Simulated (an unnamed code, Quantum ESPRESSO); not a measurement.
# MoSe2 in the 2H structure: trends of the computed U

Linear response gives U from how a shell's filling answers a small shift of its potential. The runs below do this for MoSe2 in the 2H structure.

Calculated with Quantum ESPRESSO 7.5; functionals named at each step; plane waves, U on orthogonalised atomic orbitals unless named otherwise, collinear spin, no spin–orbit coupling.

## Step 1: The structure

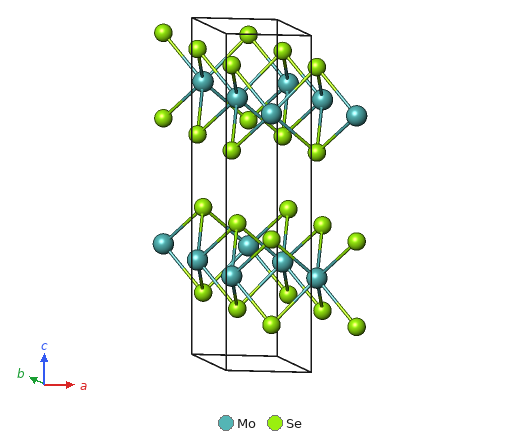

The cell as given, slightly off an axis (molybdenum teal, selenium green). 2×3×1 cells are drawn.

As a file:

```cif
data_structure
_symmetry_space_group_name_H-M 'P6_3/mmc'
_symmetry_Int_Tables_number 194
_cell_length_a 3.2694
_cell_length_b 3.2694
_cell_length_c 13.1222
_cell_angle_alpha 90.000
_cell_angle_beta 90.000
_cell_angle_gamma 120.000
_cell_volume 121.47
loop_
_atom_site_label
_atom_site_type_symbol
_atom_site_symmetry_multiplicity
_atom_site_Wyckoff_symbol
_atom_site_fract_x
_atom_site_fract_y
_atom_site_fract_z
_atom_site_occupancy
Mo1 Mo 2 c 0.33333 0.66667 0.25000 1
Se1 Se 4 f 0.33333 0.66667 0.62318 1
```

This cell was built for the study (2H prototype, lattice typed by the model), not taken from an experiment.

The parent cell was relaxed beforehand in the unnamed code under PBEsol, from parallel moments.

## Step 2: The magnetic state

The response depends on the magnetic state, so a state is chosen first, with a typed U.

One start converged, under PBEsol with U = 1.8 eV on Mo d, ortho-atomic projectors, Quantum ESPRESSO with GBRV potentials.

The input, pw.in:

```
&control
  calculation = 'scf'
  prefix = 'pw'
  outdir = './tmp/'
  pseudo_dir = './pseudo/'
  verbosity = 'low'
/
&system
  ibrav = 0
  nat = 6
  ntyp = 2
  ecutwfc = 45
  ecutrho = 360
  nbnd = 40
  occupations = 'smearing'
  smearing = 'fd'
  degauss = 0.00367493
  nspin = 2
  starting_magnetization(1) = 0.1429
/
&electrons
  conv_thr = 1.5e-08
  electron_maxstep = 120
  mixing_beta = 0.3
  mixing_mode = 'plain'
/
ATOMIC_SPECIES
  Mo 95.9500 Mo.upf
  Se 78.9710 Se.upf
CELL_PARAMETERS angstrom
  3.26937990 0.00000000 0.00000000
  -1.63468995 2.83136605 0.00000000
  0.00000000 0.00000000 13.12215274
ATOMIC_POSITIONS crystal
  Mo 0.33333333 0.66666667 0.25000000
  Mo 0.66666667 0.33333333 0.75000000
  Se 0.33333333 0.66666667 0.62318124
  Se 0.66666667 0.33333333 0.12318124
  Se 0.66666667 0.33333333 0.37681876
  Se 0.33333333 0.66666667 0.87681876
K_POINTS automatic
  7 7 2 0 0 0
HUBBARD {ortho-atomic}
U Mo-4d 1.8
```

The run is started by

```sh
$ OMP_NUM_THREADS=1 mpirun -n 4 pw.x -nk 4 -in pw.in > pw.out
```

The log of the run:

```text
Program PWSCF v.7.5 starts
[...]
unit-cell volume          =     819.7154 (a.u.)^3
     number of atoms/cell      =            6
[...]
number of electrons       =        52.00
     number of Kohn-Sham states=           40
     kinetic-energy cutoff     =      45.0000  Ry
     charge density cutoff     =     360.0000  Ry
     scf convergence threshold =      1.5E-08
[...]
Exchange-correlation= SLA  PW   PSX  PSC
[...]
Hubbard projectors: ortho-atomic
     Hubbard parameters of DFT+U (Dudarev formulation) in eV:
[...]
atomic species   magnetization
[...]
24 Sym. Ops., with inversion, found (12 have fractional translation)
[...]
number of k points=    16  Fermi-Dirac smearing, width (Ry)=  0.0037
[...]
Number of occupied Hubbard levels =    8.0000
     Atomic wfc used for Hubbard projectors are orthogonalized
[...]
iteration #  1     ecut=    45.00 Ry     beta= 0.30
[...]
Number of occupied Hubbard levels =   10.8454
[...]
total energy              =    -451.70692674 Ry
     estimated scf accuracy    <       0.43324099 Ry
     total magnetization       =     0.54 Bohr mag/cell
     absolute magnetization    =     2.96 Bohr mag/cell
     iteration #  2     ecut=    45.00 Ry     beta= 0.30
[...]
total energy              =    -451.80655928 Ry
     estimated scf accuracy    <       0.35282180 Ry
[...]
k = 0.0000 0.0000-0.1246 (  4240 PWs)   bands (ev):
[...]
k = 0.0000 0.1650 0.0000 (  4215 PWs)   bands (ev):
[...]
k = 0.0000 0.1650-0.1246 (  4202 PWs)   bands (ev):
[...]
k = 0.0000 0.3299 0.0000 (  4179 PWs)   bands (ev):
[...]
k = 0.0000 0.3299-0.1246 (  4178 PWs)   bands (ev):
[...]
------ SPIN DOWN ----------
[...]
k = 0.1429 0.5774 0.0000 (  4172 PWs)   bands (ev):
[...]
k = 0.1429 0.5774-0.1246 (  4156 PWs)   bands (ev):
[...]
k = 0.2857 0.4949 0.0000 (  4173 PWs)   bands (ev):
[...]
k = 0.2857 0.4949-0.1246 (  4182 PWs)   bands (ev):
[...]
9.8057   9.8057  11.7311  11.7311  12.5759  12.5759  12.9844  12.9844
    14.4284  14.4284  16.7145  16.7145  17.7123  17.7123  18.7303  18.7303
     the Fermi energy is    10.7735 ev
!    total energy              =    -451.88362423 Ry
     estimated scf accuracy    <          8.9E-09 Ry
     smearing contrib. (-TS)   =      -0.00000011 Ry
     internal energy E=F+TS    =    -451.88362412 Ry
     The total energy is F=E-TS. E is the sum of the following terms:
     one-electron contribution =    -182.88924007 Ry
     hartree contribution      =     113.67042761 Ry
     xc contribution           =    -156.30470978 Ry
     ewald contribution        =    -226.68964425 Ry
     Hubbard energy            =       0.32954237 Ry
     total magnetization       =    -0.00 Bohr mag/cell
     absolute magnetization    =     0.00 Bohr mag/cell
     convergence has been achieved in  12 iterations
=------------------------------------------------------------------------------=
   JOB DONE.
=------------------------------------------------------------------------------=
```

It took 52 s on 4 MPI ranks of Arm Neoverse V1, shared host; peak memory 0.74 GiB.

No atom keeps a moment above 0.05 μB.

## Step 3: Reference state for the response (PBEsol, q = 0 alone, QE, GBRV)

The response needs a tightly converged ground state with the Hubbard machinery on and a vanishing or chosen U.

The potential files are GBRV's for PBEsol; pw.x takes the functional from them.

pw.in, as its differences from that of step 2:

```diff
@@ -13,3 +13,4 @@
   ecutrho = 360
-  nbnd = 40
+  nbnd = 38
+  force_symmorphic = .true.
   occupations = 'smearing'
@@ -17,7 +18,5 @@
   degauss = 0.00367493
-  nspin = 2
-  starting_magnetization(1) = 0.1429
 /
 &electrons
-  conv_thr = 1.5e-08
+  conv_thr = 1.5e-11
   electron_maxstep = 120
@@ -43,2 +42,2 @@
 HUBBARD {ortho-atomic}
-U Mo-4d 1.8
+U Mo-4d 1e-08
```

The log of the run:

```text
[banner, memory and clock lines left out]
Program PWSCF v.7.5 starts
[...]
unit-cell volume          =     819.7154 (a.u.)^3
     number of atoms/cell      =            6
[...]
number of electrons       =        52.00
     number of Kohn-Sham states=           38
     kinetic-energy cutoff     =      45.0000  Ry
     charge density cutoff     =     360.0000  Ry
     scf convergence threshold =      1.5E-11
[...]
Exchange-correlation= SLA  PW   PSX  PSC
[...]
Hubbard projectors: ortho-atomic
     Hubbard parameters of DFT+U (Dudarev formulation) in eV:
[...]
12 Sym. Ops., with inversion, found
[...]
number of k points=    16  Fermi-Dirac smearing, width (Ry)=  0.0037
[...]
Number of occupied Hubbard levels =    8.0000
     Atomic wfc used for Hubbard projectors are orthogonalized
[...]
iteration #  1     ecut=    45.00 Ry     beta= 0.30
[...]
Number of occupied Hubbard levels =   11.0095
[...]
total energy              =    -452.10046682 Ry
     estimated scf accuracy    <       0.44151521 Ry
     iteration #  2     ecut=    45.00 Ry     beta= 0.30
[...]
total energy              =    -452.16704171 Ry
     estimated scf accuracy    <       0.42741925 Ry
     iteration #  3     ecut=    45.00 Ry     beta= 0.30
[...]
total energy              =    -452.21101983 Ry
     estimated scf accuracy    <       0.01825030 Ry
[...]
7.8801   7.8921   7.8921   8.8931   8.8931   8.9298   8.9298   9.2571
[...]
13.3496  13.3496  15.6816  16.2211  18.4123  18.4933
          k = 0.0000 0.0000-0.1246 (  4240 PWs)   bands (ev):
[...]
13.2768  13.2768  15.9866  15.9866  18.5640  18.5640
          k = 0.0000 0.1650 0.0000 (  4215 PWs)   bands (ev):
[...]
13.3148  13.4654  16.8938  17.4650  18.7738  19.4777
          k = 0.0000 0.1650-0.1246 (  4202 PWs)   bands (ev):
[...]
k = 0.0000 0.3299 0.0000 (  4179 PWs)   bands (ev):
[...]
k = 0.0000 0.3299-0.1246 (  4178 PWs)   bands (ev):
[...]
k = 0.1429 0.5774 0.0000 (  4172 PWs)   bands (ev):
[...]
k = 0.1429 0.5774-0.1246 (  4156 PWs)   bands (ev):
[...]
k = 0.2857 0.4949 0.0000 (  4173 PWs)   bands (ev):
[...]
14.1350  14.7748  16.2697  16.5502  17.2796  18.2844
          k = 0.2857 0.4949-0.1246 (  4182 PWs)   bands (ev):
[...]
6.2817   6.2817   6.5184   6.5184   7.1139   7.1139   8.0237   8.0237
     9.8301   9.8301  11.7969  11.7969  12.5638  12.5638  12.9937  12.9937
    14.4074  14.4074  16.7155  16.7155  17.7116  17.7116
     the Fermi energy is    10.8160 ev
!    total energy              =    -452.21332941 Ry
     estimated scf accuracy    <          5.5E-12 Ry
     smearing contrib. (-TS)   =      -0.00000015 Ry
     internal energy E=F+TS    =    -452.21332926 Ry
     The total energy is F=E-TS. E is the sum of the following terms:
     one-electron contribution =    -182.87799964 Ry
     hartree contribution      =     113.65712696 Ry
     xc contribution           =    -156.30281233 Ry
     ewald contribution        =    -226.68964425 Ry
     Hubbard energy            =       0.00000000 Ry
     convergence has been achieved in  14 iterations
```

Run time: 34 s. Hardware: 4 MPI ranks; peak memory 0.63 GiB.

This step gave:

- final state: non-magnetic

## Step 4: Reference state for the response, fixed occupations (PBEsol, q = 0 alone, QE, GBRV)

hp.x divides by the density of states at the Fermi energy when occupations are smeared, so a state with whole occupations is run again with fixed ones.

pw.in, as its differences from that of step 3:

```diff
@@ -15,5 +15,3 @@
   force_symmorphic = .true.
-  occupations = 'smearing'
-  smearing = 'fd'
-  degauss = 0.00367493
+  occupations = 'fixed'
 /
@@ -24,2 +22,4 @@
   mixing_mode = 'plain'
+  startingpot = 'file'
+  startingwfc = 'file'
 /
```

The log of the run:

```text
[banner, memory and clock lines left out]
Program PWSCF v.7.5 starts
[...]
unit-cell volume          =     819.7154 (a.u.)^3
     number of atoms/cell      =            6
[...]
number of electrons       =        52.00
     number of Kohn-Sham states=           38
     kinetic-energy cutoff     =      45.0000  Ry
     charge density cutoff     =     360.0000  Ry
     scf convergence threshold =      1.5E-11
[...]
Exchange-correlation= SLA  PW   PSX  PSC
[...]
Hubbard projectors: ortho-atomic
     Hubbard parameters of DFT+U (Dudarev formulation) in eV:
[...]
12 Sym. Ops., with inversion, found
[...]
number of k points=    16
[...]
Number of occupied Hubbard levels =   10.1948
     Atomic wfc used for Hubbard projectors are orthogonalized
[...]
iteration #  1     ecut=    45.00 Ry     beta= 0.30
[...]
Number of occupied Hubbard levels =   10.1948
[...]
total energy              =    -452.21332940 Ry
     estimated scf accuracy    <          1.9E-10 Ry
     iteration #  2     ecut=    45.00 Ry     beta= 0.30
[...]
total energy              =    -452.21332940 Ry
     estimated scf accuracy    <          9.2E-10 Ry
     iteration #  3     ecut=    45.00 Ry     beta= 0.30
[...]
End of self-consistent calculation
     =================== HUBBARD OCCUPATIONS ===================
     ------------------------ ATOM    1 ------------------------
     Tr[ns(  1)] =   5.09740
     eigenvalues:
[...]
-50.6722 -50.6722 -24.8743 -24.8742 -24.6610 -24.6610 -24.6610 -24.6610
    -4.4744  -4.2316  -3.4967  -3.1277   3.9275   4.9474   7.0298   7.8801
     7.8801   7.8921   7.8921   8.8931   8.8931   8.9298   8.9298   9.2571
[...]
13.3496  13.3496  15.6816  16.2211  18.4123  18.4933
          k = 0.0000 0.0000-0.1246 (  4240 PWs)   bands (ev):
[...]
13.2768  13.2768  15.9866  15.9866  18.5640  18.5640
          k = 0.0000 0.1650 0.0000 (  4215 PWs)   bands (ev):
[...]
13.3148  13.4654  16.8938  17.4650  18.7738  19.4776
          k = 0.0000 0.1650-0.1246 (  4202 PWs)   bands (ev):
[...]
k = 0.0000 0.3299 0.0000 (  4179 PWs)   bands (ev):
[...]
k = 0.0000 0.3299-0.1246 (  4178 PWs)   bands (ev):
[...]
k = 0.1429 0.5774 0.0000 (  4172 PWs)   bands (ev):
[...]
k = 0.1429 0.5774-0.1246 (  4156 PWs)   bands (ev):
[...]
k = 0.2857 0.4949 0.0000 (  4173 PWs)   bands (ev):
[...]
14.1350  14.7748  16.2697  16.5502  17.2796  18.2844
          k = 0.2857 0.4949-0.1246 (  4182 PWs)   bands (ev):
[...]
6.2817   6.2817   6.5184   6.5184   7.1139   7.1139   8.0237   8.0237
     9.8301   9.8301  11.7969  11.7969  12.5638  12.5638  12.9937  12.9937
    14.4074  14.4074  16.7155  16.7155  17.7116  17.7116
     highest occupied, lowest unoccupied level (ev):    10.3455   11.4086
!    total energy              =    -452.21332940 Ry
     estimated scf accuracy    <          1.4E-11 Ry
     The total energy is the sum of the following terms:
     one-electron contribution =    -182.87797483 Ry
     hartree contribution      =     113.65710190 Ry
     xc contribution           =    -156.30281222 Ry
     ewald contribution        =    -226.68964425 Ry
     Hubbard energy            =       0.00000000 Ry
     convergence has been achieved in   3 iterations
```

Run time: 8.1 s. Hardware: 4 MPI ranks; peak memory 0.67 GiB; 32 s of CPU time.

Read from the output:

```
final state : non-magnetic
```

## Step 5: PBEsol, q = 0 alone, QE, GBRV

The cheapest recipe shifts the site in the one cell. hp.x does this by perturbation theory on a saved ground state with a vanishing U.

The input, hp.in:

```
&inputhp
  prefix = 'pw'
  outdir = './tmp/'
  nq1 = 1, nq2 = 1, nq3 = 1
  conv_thr_chi = 1.0e-06
  iverbosity = 2
/
```

The run is started by

```sh
$ OMP_NUM_THREADS=1 mpirun -n 4 hp.x -nk 4 -in hp.in > hp.out
```

The log of the run:

```text
[banner, memory and clock lines left out]
Program HP v.7.5 starts
[...]
Calculation of Hubbard parameters using the HP code based on DFPT
[...]
Exchange-correlation= PBESOL
[...]
unit-cell volume          =      819.7154 (a.u.)^3
     number of atoms/cell      =             6
[...]
Input Hubbard parameters (in eV):
[...]
The grid of q-points ( 1, 1, 1)  (  1 q-points ) :
[...]
Calculation for q #   1 = (   0.0000000   0.0000000   0.0000000 )
[...]
G cutoff =  348.0738  (  94691 G-vectors)     FFT grid: ( 40, 40,150)
     G cutoff =  174.0369  (  33423 G-vectors)  smooth grid: ( 27, 27,108)
[...]
Atomic wfc used for the projector on the Hubbard manifold are orthogonalized
[...]
atom #  1   q point #   1   iter #   1
      chi:   1  -0.6277817344
      chi:   2   0.0103947687
[...]
atom #  1   q point #   1   iter #   2
      chi:   1   0.3560661637   residue:    0.9838478981
      chi:   2  -0.0540636374   residue:    0.0644584061
[...]
atom #  1   q point #   1   iter #   3
      chi:   1  -0.1310905755   residue:    0.4871567392
      chi:   2   0.0207839371   residue:    0.0748475745
[...]
atom #  1   q point #   1   iter #   4
      chi:   1  -0.1729060215   residue:    0.0418154460
      chi:   2  -0.0143594001   residue:    0.0351433373
[...]
atom #  1   q point #   1   iter #   5
[...]
atom #  1   q point #   1   iter #   6
[...]
atom #  1   q point #   1   iter #  11
[...]
atom #  1   q point #   1   iter #  12
[...]
chi:   2  -0.0000517539   residue:    0.0000000217
[...]
atom #  1   q point #   1   iter #  13
      chi:   1  -0.1847642627   residue:    0.0000000045
      chi:   2  -0.0000527046   residue:    0.0000009507
[...]
CONVERGENCE HAS BEEN REACHED
[...]
q #   1 =  0.000000000   0.000000000   0.000000000
     Post-processing calculation of Hubbard parameters ...
[...]
```

It took 2 min on 4 MPI ranks; peak memory 0.56 GiB; 8.1 min of CPU time.

The response of each shell:

```tsv
site	electrons	χ₀ (1/eV)	χ (1/eV)	U (eV)
Mo (site 1 of hp.x)	5.097	-0.6278	-0.1848	3.82
Mo (site 2 of hp.x)	5.097	-0.6278	-0.1848	3.82
```

For Mo the on-site elements alone give 1/χ₀ − 1/χ = 3.82 eV, and the program reports 3.82 eV from the full matrices.

Hubbard_parameters.dat:

```text
=-------------------------------------------------------------------------------=

                                 Hubbard U parameters:

       site n.  type  label  spin  new_type  new_label  manifold  Hubbard U (eV)
         1        1   Mo       1      1         Mo         4d       3.8190
         2        1   Mo       1      1         Mo         4d       3.8190

  =-------------------------------------------------------------------------------=

          chi0 matrix :
   -0.627782    0.010395

    0.010395   -0.627782

          chi matrix :
   -0.184764   -0.000053

   -0.000053   -0.184764

        chi0^{-1} matrix :
   -1.593347   -0.026383

   -0.026383   -1.593347

        chi^{-1} matrix :
   -5.412303    0.001544

    0.001544   -5.412303

         Hubbard matrix :
    3.818955   -0.027926

   -0.027926    3.818955
```

U on Mo is 3.82 eV. All images of the site are shifted together here, so the value is not converged.

Spin is switched off in this run, so a non-magnetic state is imposed, not found.

## Step 6: SCF at the computed U (PBEsol+U (3.82 eV, computed), QE, GBRV)

A last run at the computed value shows what it does to the state.

pw.in, as its differences from that of step 4:

```diff
@@ -14,7 +14,8 @@
   nbnd = 38
-  force_symmorphic = .true.
-  occupations = 'fixed'
+  occupations = 'smearing'
+  smearing = 'fd'
+  degauss = 0.00367493
 /
 &electrons
-  conv_thr = 1.5e-11
+  conv_thr = 1.5e-08
   electron_maxstep = 120
@@ -22,4 +23,2 @@
   mixing_mode = 'plain'
-  startingpot = 'file'
-  startingwfc = 'file'
 /
@@ -42,2 +41,2 @@
 HUBBARD {ortho-atomic}
-U Mo-4d 1e-08
+U Mo-4d 3.82
```

The run is started by

```sh
$ OMP_NUM_THREADS=1 mpirun -n 4 pw.x -nk 4 -in pw.in > pw.out
```

The log of the run:

```text
[banner, memory and clock lines left out]
Program PWSCF v.7.5 starts
[...]
unit-cell volume          =     819.7154 (a.u.)^3
     number of atoms/cell      =            6
[...]
number of electrons       =        52.00
     number of Kohn-Sham states=           38
     kinetic-energy cutoff     =      45.0000  Ry
     charge density cutoff     =     360.0000  Ry
     scf convergence threshold =      1.5E-08
[...]
estimated scf accuracy    <          8.1E-09 Ry
     smearing contrib. (-TS)   =      -0.00000006 Ry
     internal energy E=F+TS    =    -451.51410952 Ry
     The total energy is F=E-TS. E is the sum of the following terms:
     one-electron contribution =    -182.89880433 Ry
     hartree contribution      =     113.68408680 Ry
     xc contribution           =    -156.30781810 Ry
     ewald contribution        =    -226.68964425 Ry
     Hubbard energy            =       0.69807035 Ry
     convergence has been achieved in  11 iterations
[key lines of the parts left out:]
!    total energy              =    -451.51410959 Ry
the Fermi energy is    10.7051 ev
```

The job ended after 24 s (4 MPI ranks; peak memory 0.68 GiB; 96 s of CPU time).

Numbers from this step:

```yaml
final_state: non-magnetic
```

## Step 7: Reference state for the response (PBEsol, q-mesh 2×2×1, QE, GBRV)

The response needs a tightly converged ground state with the Hubbard machinery on and a vanishing or chosen U.

pw.in, as its differences from that of step 6:

```diff
@@ -14,2 +14,3 @@
   nbnd = 38
+  force_symmorphic = .true.
   occupations = 'smearing'
@@ -19,3 +20,3 @@
 &electrons
-  conv_thr = 1.5e-08
+  conv_thr = 1.5e-11
   electron_maxstep = 120
@@ -39,4 +40,4 @@
 K_POINTS automatic
-  7 7 2 0 0 0
+  8 8 2 0 0 0
 HUBBARD {ortho-atomic}
-U Mo-4d 3.82
+U Mo-4d 1e-08
```

The log of the run:

```text
[banner, memory and clock lines left out]
Program PWSCF v.7.5 starts
[...]
unit-cell volume          =     819.7154 (a.u.)^3
     number of atoms/cell      =            6
[...]
number of electrons       =        52.00
     number of Kohn-Sham states=           38
     kinetic-energy cutoff     =      45.0000  Ry
     charge density cutoff     =     360.0000  Ry
     scf convergence threshold =      1.5E-11
[...]
estimated scf accuracy    <          6.5E-13 Ry
     smearing contrib. (-TS)   =      -0.00000024 Ry
     internal energy E=F+TS    =    -452.21326853 Ry
     The total energy is F=E-TS. E is the sum of the following terms:
     one-electron contribution =    -182.87908013 Ry
     hartree contribution      =     113.65837281 Ry
     xc contribution           =    -156.30291697 Ry
     ewald contribution        =    -226.68964425 Ry
     Hubbard energy            =       0.00000000 Ry
     convergence has been achieved in  15 iterations
[key lines of the parts left out:]
!    total energy              =    -452.21326878 Ry
the Fermi energy is    10.7763 ev
```

Run time: 41 s. Hardware: 4 MPI ranks; peak memory 0.69 GiB; 2.7 min of CPU time.

This step gave:

- final state: non-magnetic

(Continued in part 2 of 4.)

[Logs and program files are shortened in this print: banners, set-up blocks, solver, clock and traceback lines can be left out without a mark of their own.]

[Logs are printed without paths, hosts, clocks, repeated set-up lines and the standing remarks that a program may print on its own settings, such as how far it seeks lower states.]

[Hosts, paths, dates, database ids (printed as entryN), source tags and the programs' standing remarks are cut or masked in the printed files.]

[Where a cell is said to come from a database of computed structures, the database is the Materials Project.]
